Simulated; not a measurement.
Single-point calculation of Ba

The run: single-point calculation of Ba (Im-3m, 1 atom in the cell). Method and program: DFT, r2SCAN, plane waves, PAW, no spin polarisation.

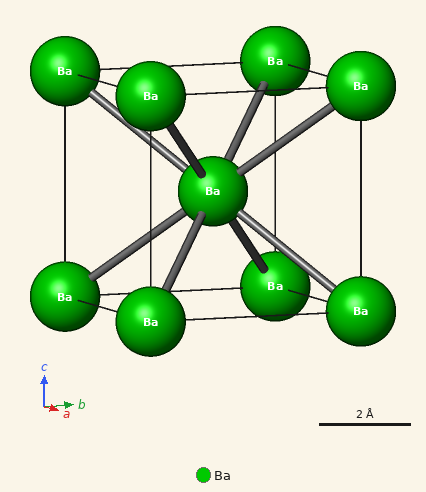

*The structure (ball-and-stick view of the cell 2 times as large as that of the calculation, set on its symmetry axes, seen slightly off an axis). An atom can appear more than once, as a periodic image.*

Near neighbours in the periodic cell (some may lie outside the picture): Ba has 8 Ba at 4.35 Å.

### The input
```yaml
crystal:
  lattice:
    - [-2.5099999471, 2.5099999471, 2.5099999471]
    - [2.5099999471, -2.5099999471, 2.5099999471]
    - [2.5099999471, 2.5099999471, -2.5099999471]
  atoms:
    - { symbol: Ba, position: [0.0, 0.0, 0.0] }
basis:
  ecutwfc: 500
  ecutrho_ratio: 4
kpoints:
  mp_grid: { grid: [10, 10, 10] }
hamiltonian:
  xc: r2scan
scf:
  occupations: { method: gaussian, width: 0.05 }
  lower_state_search: light
  mixing: { algorithm: anderson, beta: 0.1, ndim: 16 }
output:
  forces: true
  stress: true
  write_density: true
  write_potential: true
  elf: true
  volumetric_format: npy
```

Run as:
```bash
dft run input.yaml --threads 4 --pin off --max-ram 9216MiB --backend cpu --events-out ev --progress --plain --runs-dir out
```

### The program's output
```
Engine: dft, aarch64-unknown-linux-gnu
Pseudopotentials: kind: paw
Pseudopotential: Ba, paw, valence charge 10, recommended cutoff 500 eV (meta_gga), Ba.paw
Functional definition: r2SCAN
  parameter k0 = 0.174
  parameter k1 = 0.065
  parameter a1 = 4.9479
  exchange = r2scan_x(k0 = k0, k1 = k1, a1 = a1)
  correlation = r2scan_c
Crystal: 1 atoms, lattice volume = 63.253 Å³
Basis set: ecut = 500 eV, 1553 PW (Γ), exchange–correlation on 128×128×128 points (64 copies of the dense FFT grid, shifted against one another)
Bands: 9, of which v1, the nominal top of the filled ones, is band 5 counted from 1 (4 counted from 0)
Symmetry: 48 space group operations
Space group: Im-3m (ITA 229), of the structure as read, at distance tolerance 4.0e-5 Å
k-points: 47 of 1000
Non-local potential: Ba, projectors of the file, l = 0: 3, l = 1: 2, l = 2: 2, l = 3: 2
PAW form: soft (Blöchl's): semilocal exchange-correlation on the pseudo side does not see the compensation charge
PAW frozen core: Ba, regenerated for the run's functional (the file was generated under x = pbe(κ = 0.804, μ = 0.2195149727645171), c = pbe(β = 0.06672455060314922))
PAW one-centre angular grid: Ba, 302 points (default); XC on 160 Gauss nodes
Initial density: superposition of atomic densities (neutral atoms: chi_scale 0, normalization atom), corrected by the library's trained network
Initial wavefunctions: pseudopotential atomic-orbital guess
Functional: x = r2scan, c = r2scan; τ floored in thin density (d = 2e-4 eV/Å³)
SCF iter   1: F=—  HF=-5964.409859 eV  |F-HF|=—  |Δ(HF+E_count)|=         —  Δρ=2.98e-3  dr2=1.06e-2  dr2_τ=1.11e-3  ethr=1.77e-3  ⟨swp⟩=7.7  Hψ=4189  notcnv=0
preconditioner: auto → none  [insulator: Δε(μ)=0.080 eV  Ē_g=3.051 eV  σ=0.050 eV  W_gap=0.70  n_scr=12 (ndim 16)  ℏωp=6.6 eV  f_vac=0.000  D(μ)=1.27/eV (n_scr^D=12)  ε∞_Penn≈5.7]
SCF iter   2: F=—  HF=-5964.459584 eV  |F-HF|=—  |Δ(HF+E_count)|=   4.97e-2  Δρ=2.58e-3  dr2=7.49e-3  dr2_τ=1.85e-4  ethr=1.06e-4  ⟨swp⟩=2.1  Hψ=1180  notcnv=0  defer=2  κ⁻¹=1.0e0(r=1)
SCF iter   3: F=—  HF=-5964.457226 eV  |F-HF|=—  |Δ(HF+E_count)|=   2.36e-3  Δρ=1.78e-3  dr2=3.31e-3  dr2_τ=1.10e-4  ethr=7.49e-5  ⟨swp⟩=2.0  Hψ=566  notcnv=0  defer=2  κ⁻¹=6.1e-2(r=2)
SCF iter   4: F=—  HF=-5964.456997 eV  |F-HF|=—  |Δ(HF+E_count)|=   2.29e-4  Δρ=7.67e-4  dr2=2.62e-4  dr2_τ=2.98e-5  ethr=3.31e-5  ⟨swp⟩=2.7  Hψ=879  notcnv=0  defer=2  κ⁻¹=4.2e-4(r=3)
SCF iter   5: F=—  HF=-5964.457051 eV  |F-HF|=—  |Δ(HF+E_count)|=   5.38e-5  Δρ=6.97e-4  dr2=2.16e-4  dr2_τ=2.09e-5  ethr=2.62e-6  ⟨swp⟩=1.0  Hψ=421  notcnv=0  defer=2  κ⁻¹=9.8e-5(r=4)
SCF iter   6: F=—  HF=-5964.457290 eV  |F-HF|=—  |Δ(HF+E_count)|=   2.39e-4  Δρ=7.90e-5  dr2=3.56e-6  dr2_τ=3.41e-7  ethr=2.16e-6  ⟨swp⟩=2.9  Hψ=662  notcnv=0  defer=2  κ⁻¹=6.1e-6(r=5)
SCF iter   7: F=—  HF=-5964.457294 eV  |F-HF|=—  |Δ(HF+E_count)|=   4.09e-6  Δρ=2.97e-5  dr2=1.70e-7  dr2_τ=1.03e-7  ethr=3.56e-8  ⟨swp⟩=2.6  Hψ=608  notcnv=0  defer=2  κ⁻¹=1.5e-6(r=6)
SCF iter   8: F=—  HF=-5964.457294 eV  |F-HF|=—  |Δ(HF+E_count)|=   9.25e-8  Δρ=2.37e-5  dr2=1.07e-7  dr2_τ=5.92e-8  ethr=1.00e-9  ⟨swp⟩=9.9  Hψ=3494  notcnv=0  κ⁻¹=1.3e-7(r=7)
SCF iter   9: F=-5964.457295 eV  HF=-5964.457295 eV  |F-HF|=2.59e-8  |Δ(HF+E_count)|=   5.04e-7  Δρ=3.96e-6  dr2=5.25e-9  dr2_τ=6.37e-10  ethr=1.00e-9  ⟨swp⟩=9.2  Hψ=3221  notcnv=0
SCF 1 converged in 9 iterations: F = -5964.457295 eV  dr2 = 5.25e-9
  greatest PAW one-centre occupation: 0.952 electrons in one spin orbital (limit 2), on the Ba atom at site 0 (counted from 0), in its partial waves of l = 0
SCF converged after 9 iterations
Stability not checked: this state was not tested for a lower state beside it, because the mixer in use, unlike msr1, does not test its closes by its own steps (another_mixer; see scf.mixing.algorithm and scf.lower_state_search)
Free energy (F): -5964.457295 eV
Harris-Foulkes:  -5964.457295 eV  (|F-HF|=2.59e-8)
Internal energy: -5964.455595 eV  (E = F + TS)
E sigma→0 (E₀):  -5964.456445 eV
Entropy (-TS):   -0.001700 eV (-1.700 meV/atom)
Fermi energy:    5.868578 eV
--- Per-component energies (eV) ---
  E_band       = -90.354765
  E_kinetic    = 166.340416
  E_local      = -376.591933  (includes V_loc(G=0)·N_el)
  E_nonlocal   = 55.844653
  E_hartree    = 118.478101
  E_xc         = -155.050740
  E_vxc        = -144.783267  (∫ρ·V_xc dr)
  E_paw        = -5251.597577  (= ΣΔE_a)
  E_vpaw       = -35.314677  (= ΣTr[D̂ρ^β])
  E_aug_tail   = -0.000001  (compensation charges beyond the density's cutoff)
  E_vtau       = 7.193684  (kinetic-family band-sum trace: ∫τ·v_τ [+ j·A + Jᵃ·Aᵃ] dr)
  E_ewald      = -521.948930
  E_core_change = 0.070416  (= ΣΔE_core)
  E_smearing   = -0.001700  (= −TS)
  E_closure    = 0.000000  (closes the sum)
  Σ components = -5964.457295   (vs F -5964.457295, Δ=0.00e0)
--- Forces (eV/Å), atoms counted from 1 ---
  atom   1  Ba    -0.00000000    -0.00000000    -0.00000000
  max |Σ_I F_I| component: 5.65e-33 eV/Å
--- Stress (GPa, compression-positive) ---
        0.236999       0.000000      -0.000000
       -0.000000       0.236999       0.000000
       -0.000000      -0.000000       0.236999
  P = ⅓ Tr σ = 0.2370 GPa (2.370 kbar)
--- Band table (eV; the first three rows and the last of 47) ---
  k-point 0: bands = ["-24.0177", "-8.5708", "-8.5708", "-8.5708", "3.0213", "8.0135", "8.0135", "8.0135", "9.3532"]
  k-point 1: bands = ["-24.0133", "-8.6189", "-8.5851", "-8.5713", "3.2151", "7.8368", "7.8829", "8.1976", "9.0777"]
  k-point 2: bands = ["-24.0018", "-8.7411", "-8.6220", "-8.5726", "3.7422", "7.3983", "7.4614", "8.7348", "9.0164"]
  k-point 46: bands = ["-23.9380", "-8.8874", "-8.8874", "-8.8874", "5.2633", "5.2633", "10.2331", "10.2331", "10.2331"]
```

### File rho_z.tsv
```
# z_ang	rho[e/angstrom^3]
# format = dft-planar-average/11
# lattice	-2.509999947	2.509999947	2.509999947
# lattice	2.509999947	-2.509999947	2.509999947
# lattice	2.509999947	2.509999947	-2.509999947
# sites	1
# site	56	0.000000000	0.000000000	0.000000000
0.000000	2.897598e-1
0.135858	2.894174e-1
0.271715	2.876750e-1
0.407573	2.822957e-1
0.543431	2.699273e-1
0.679289	2.478535e-1
0.815146	2.162591e-1
0.951004	1.789517e-1
1.086862	1.416725e-1
1.222720	1.093639e-1
1.358577	8.446012e-2
1.494435	6.694427e-2
1.630293	5.541995e-2
1.766151	4.820626e-2
1.902008	4.394561e-2
2.037866	4.172942e-2
2.173724	4.104536e-2
2.309581	4.172942e-2
2.445439	4.394561e-2
2.581297	4.820626e-2
2.717155	5.541995e-2
2.853012	6.694427e-2
2.988870	8.446012e-2
3.124728	1.093639e-1
3.260586	1.416725e-1
3.396443	1.789517e-1
3.532301	2.162591e-1
3.668159	2.478535e-1
3.804017	2.699273e-1
3.939874	2.822957e-1
4.075732	2.876750e-1
4.211590	2.894174e-1
```

### File v_z.tsv
```
# z_ang	v_es[eV]	v_tot[eV]
# format = dft-planar-average/11
# xc	r2scan
# density_cutoff_ev	2000
# datasets	Ba=:simpson_from_first_knot:soft:shift=0
# lattice	-2.509999947	2.509999947	2.509999947
# lattice	2.509999947	-2.509999947	2.509999947
# lattice	2.509999947	2.509999947	-2.509999947
# sites	1
# site	56	0.000000000	0.000000000	0.000000000
0.000000	-2.521714e0	-1.248828e1
0.135858	-2.406749e0	-1.233012e1
0.271715	-2.066969e0	-1.188193e1
0.407573	-1.516424e0	-1.115098e1
0.543431	-7.747407e-1	-1.015620e1
0.679289	1.341352e-1	-8.927187e0
0.815146	1.178356e0	-7.481054e0
0.951004	2.308514e0	-5.930141e0
1.086862	3.449285e0	-4.363922e0
1.222720	4.503898e0	-2.879240e0
1.358577	5.382905e0	-1.610254e0
1.494435	6.046580e0	-5.735527e-1
1.630293	6.524481e0	1.622484e-1
1.766151	6.869654e0	6.152205e-1
1.902008	7.106954e0	9.536912e-1
2.037866	7.245957e0	1.112867e0
2.173724	7.291788e0	1.116329e0
2.309581	7.245957e0	1.112867e0
2.445439	7.106954e0	9.536912e-1
2.581297	6.869654e0	6.152205e-1
2.717155	6.524481e0	1.622484e-1
2.853012	6.046580e0	-5.735527e-1
2.988870	5.382905e0	-1.610254e0
3.124728	4.503898e0	-2.879240e0
3.260586	3.449285e0	-4.363922e0
3.396443	2.308514e0	-5.930141e0
3.532301	1.178356e0	-7.481054e0
3.668159	1.341352e-1	-8.927187e0
3.804017	-7.747407e-1	-1.015620e1
3.939874	-1.516424e0	-1.115098e1
4.075732	-2.066969e0	-1.188193e1
4.211590	-2.406749e0	-1.233012e1
```

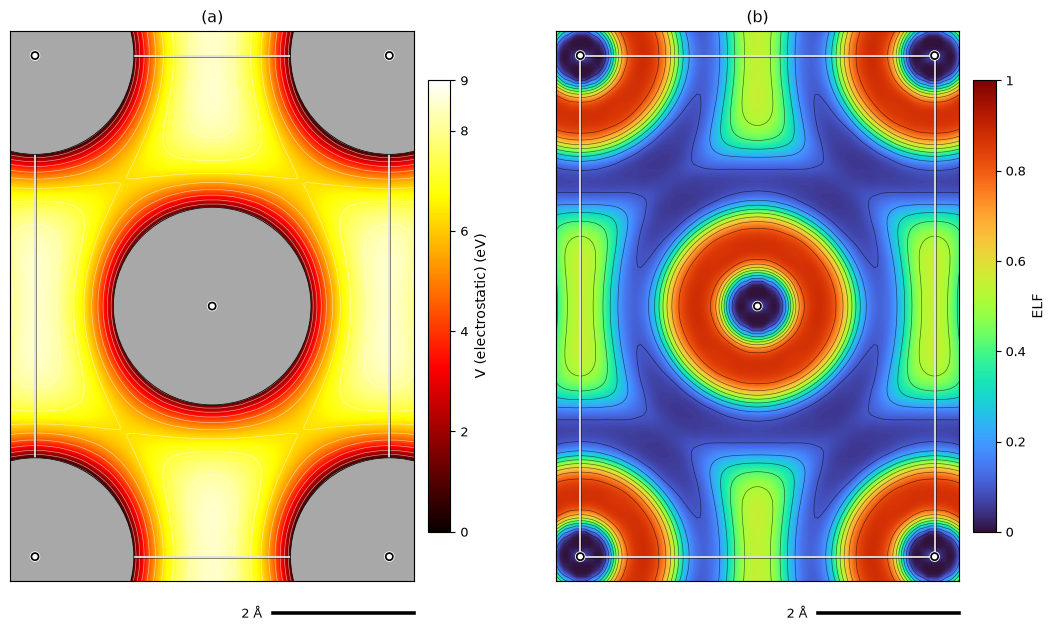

*(a) electrostatic potential energy of an electron; (b) ELF on the (101) plane of the conventional cell. Circles mark the nuclei in the plane (Ba). Grey discs, where drawn, cover atomic cores.*

Ba–Ba (4.35 Å): the ELF is about 0.05 at the midpoint (no shared electron pair). The strong features right at Ba lie inside the PAW spheres (semicore, d or f shells) and say nothing about bonding. Outside the cores the potential energy rises away from the atoms and is highest about 2.5 Å from the nearest atoms; outside the discs it spans about 8 eV, and its zero is arbitrary. Core electrons are frozen (PAW), so the fields are smoothed inside the atomic spheres.

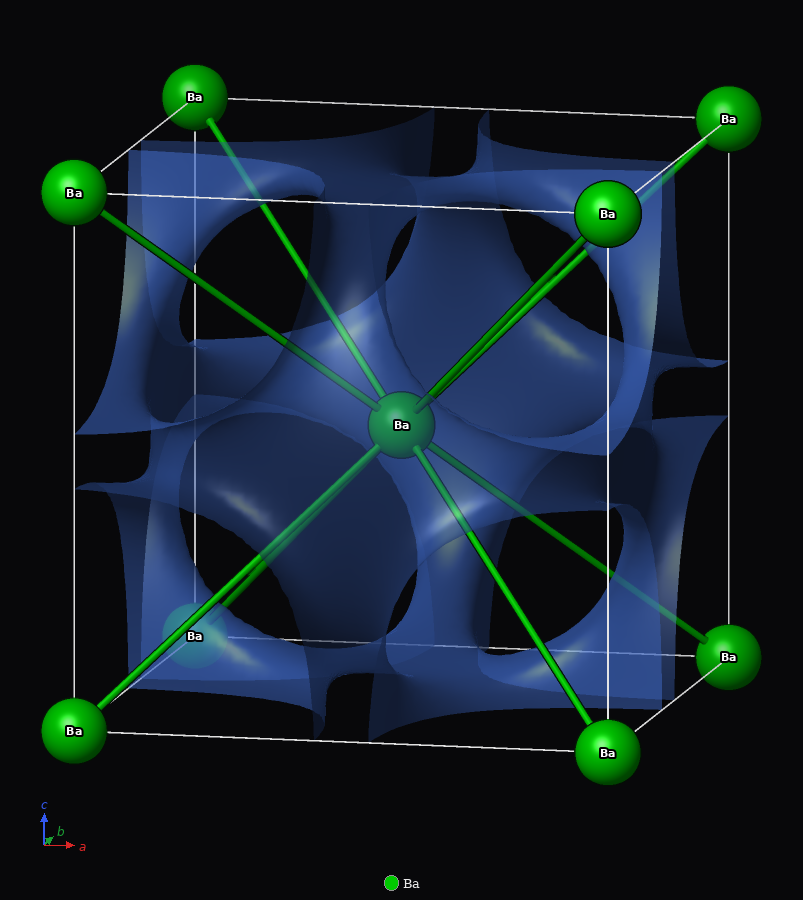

*Isosurface of the electron localisation function at 0.45 (blue), seen slightly off an axis. Only the valence region is drawn (cores and ρ < 0.01 e/Å³ removed). Sticks mark near contacts. The outline is the cell set on symmetry axes.*

Along the contacts the grid gives the following. Ba–Ba (4.35 Å): the ELF is about 0.05 at the midpoint; no shared electron pair.

### Key numbers

| quantity | value |
| --- | --- |
| outcome | converged |
| space group (tolerance 0.01 Å) | Im-3m (229) |
| electrons treated | 10 |
| free energy | −5964.4573 eV |
| Fermi energy | 5.869 eV |
| pressure | 0.24 GPa |
| largest force (length of the vector) | under 0.001 eV/Å |
| hardware | 4 threads of Arm Neoverse V1, 24 GiB of memory available, shared host |
| wall time | 4.6 s (CPU time 13 s) |
| peak memory | 0.48 GiB |

### Remarks

Settings chosen away from the usual ones: scf.lower_state_search = "light", scf.mixing.algorithm = "anderson", scf.mixing.beta = 0.1, scf.mixing.ndim = 16.
